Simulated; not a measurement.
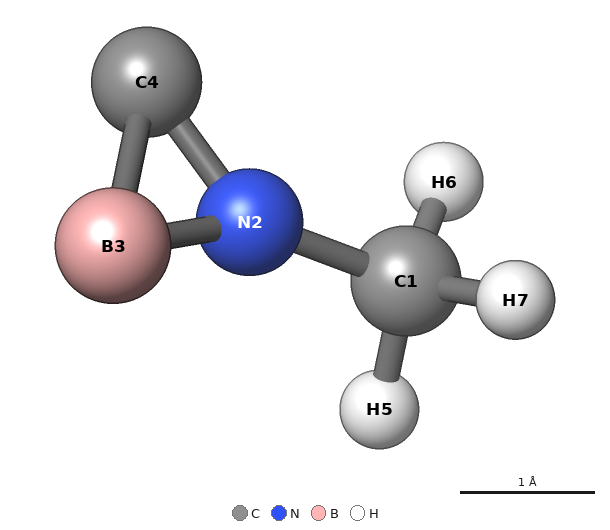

Charge −1, singlet. Computed geometry: PBE0-D4/def2-TZVPD optimisation. No frequency run is at hand to confirm it as a minimum.

**How are the neighbours of atom 1 arranged?**

C1 has 4 neighbours (N2 at 1.44, H5 at 1.10, H6 at 1.10, H7 at 1.10 Å); the arrangement is tetrahedral.

**Which bond is the longest?**

B3–C4, 1.636 Å.

**What is the dihedral angle C1–N2–B3–C4?**

180° in size, that is anti.

The PBE0-D4/def2-TZVPD run behind this (7 atoms in its input) needed 25 s of wall time on 2 threads of Arm Neoverse V2. The host was shared, and the program was a development build.
